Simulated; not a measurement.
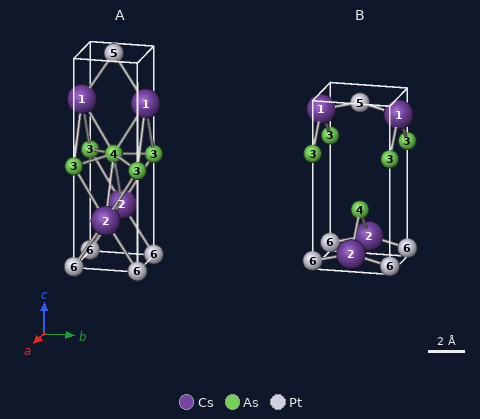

Two geometries of a crystal of CsAsPt (built on the AlClO-59 type type), drawn at one scale. One is the start of a relaxation, the other its converged end. The picture is a ball-and-stick view of the cell of the calculation, seen slightly off an axis.

These are results of DFT, PBEsol, plane waves, PAW, not measurements. (plane-wave cutoff 420 eV; k-point mesh 6 × 6 × 2; occupations fermi dirac; smearing width 0.03 eV; no spin polarisation; cell and atoms relaxed; force threshold 0.01 eV/Å; at most 120 steps)

Question: Which geometry has the lower energy?

Answer: Structure A is the relaxed one. The largest moves relative to the cell, 2.48 Å, are those of As3 and As4. As4 goes along +c. By element the largest moves are As 2.48 Å, Cs 1.62 Å, Pt 0.55 Å. The drawn cell changes as follows: a 3.934 → 3.651 Å (−7.2 %), b 4.533 → 3.733 Å (−17.6 %), c 9.927 → 12.344 Å (+24.4 %); the volume changes by −5.0 %. Among the contacts that change: Cs1–As4 6.205 → 3.606 Å, As3–As4 4.751 → 2.638 Å, Cs1–Pt5 2.331 → 3.402 Å, Cs1–As3 2.872 → 3.915 Å. New near contacts form, among them: As3–As4 (4.75 → 2.64 Å), Cs1–As4 (6.21 → 3.61 Å), Cs2–As3 (6.21 → 3.61 Å). Among the angles between lasting bonds that change: Pt5–Cs1–Pt5 152.9° → 66.5°, Pt6–Cs1–Pt6 104.9° → 63.5°, As3–Cs1–Pt5 99.8° → 137.7°. The space group stays Pmmn (No. 59). The energy falls by 3153 meV per atom in 22 accepted moves (27 points after the start). Largest force component: 6.4 eV/Å at the start, 0.0075 eV/Å at the end. The pressure goes from 31.46 to 0.01 GPa. The line search rejected the trial steps at points 16, 20, 25 of the run, counted from 0. At 2 points the geometry stayed and the basis and grid were re-selected for the new cell (energy shift of 11.6 meV per atom at most each time).

The PBEsol relaxation behind this (6 atoms in its input) needed 6.4 min of wall time on 2 threads of AMD EPYC (Zen 3), with a peak memory of 0.65 GiB. Command: `dft run input.yaml --threads 2 --pin off --max-ram 2211MiB --backend cpu --events-out ev --progress --plain --runs-dir out`. The host was shared, so the time is rough. The program was a development build.
